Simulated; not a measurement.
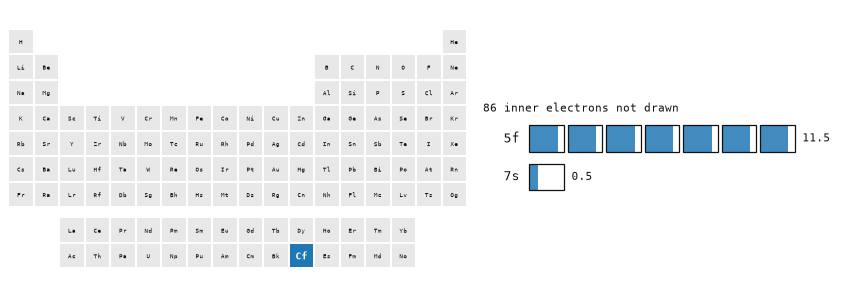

**Figure 1.** Left, the place of californium in the periodic table; right, the outer shells as the input fills them: a box for each of the 2l + 1 orbitals, shaded by the share of the shell that is filled, with the electron count at the right.

**Run report: Cf, atomic calculation**

Cf, configuration [Rn] 5f11.5 7s0.5. Level asked for: Dirac Kohn-Sham, LDA (Slater exchange, Perdew-Wang correlation), spin-unpolarised, spherical densities, finite nucleus (a radial solver).

**Input file**
```
Z 98
configuration [Rn] 5f11.5 7s0.5
relativity Dirac
functional lda,pw
spin unpolarised
j_filling average
nucleus finite rms 5.8435 fm
c 137.035999084
```

Energies in input and log are in hartree, lengths in bohr (the nuclear radius in fm).

Hardware: 1 CPU thread, shared host.

**Output**
```
1s1/2   1   2.0000       -4961.40031247
2s1/2   1   2.0000        -949.53716490
2p1/2   1   2.0000        -919.21006728
2p3/2   1   4.0000        -725.89454585
3s1/2   1   2.0000        -244.31564534
3p1/2   1   2.0000        -230.12373438
3p3/2   1   4.0000        -184.85239441
3d3/2   1   4.0000        -162.27430688
3d5/2   1   6.0000        -153.43388150
4s1/2   1   2.0000         -64.30893454
4p1/2   1   2.0000         -57.72467970
4p3/2   1   4.0000         -45.54051393
4d3/2   1   4.0000         -35.05572131
4d5/2   1   6.0000         -32.86807208
4f5/2   1   6.0000         -19.03945223
4f7/2   1   8.0000         -18.43976631
5s1/2   1   2.0000         -14.53594608
5p1/2   1   2.0000         -11.84020775
5p3/2   1   4.0000          -8.72527115
5d3/2   1   4.0000          -4.76548593
5d5/2   1   6.0000          -4.30377954
5f5/2   1   4.9286          -0.07669710
5f7/2   1   6.5714          -0.02184900
6s1/2   1   2.0000          -1.95839456
6p1/2   1   2.0000          -1.17722085
6p3/2   1   4.0000          -0.72287268
7s1/2   1   0.5000          -0.16337878
Etot -33059.3195001474
Ekin 41948.51659670767
Encl -86750.69611618185
Eh 12266.547843968308
Exc -523.6878246415292
err 0.2586782498350507
it 170
```

**What the run reported**

| quantity | value |
| --- | --- |
| outcome | not converged |
| total energy | −33059.3195 hartree |
| kinetic energy | 41948.5166 hartree |
| electron–nucleus energy | −86750.6961 hartree |
| Hartree energy | 12266.5478 hartree |
| exchange–correlation energy | −523.687825 hartree |
| SCF iterations | 170 |
| wall time | 3 s |

**Diagnosis**

The run did not meet its convergence test in 170 iterations, so its last values are not results.
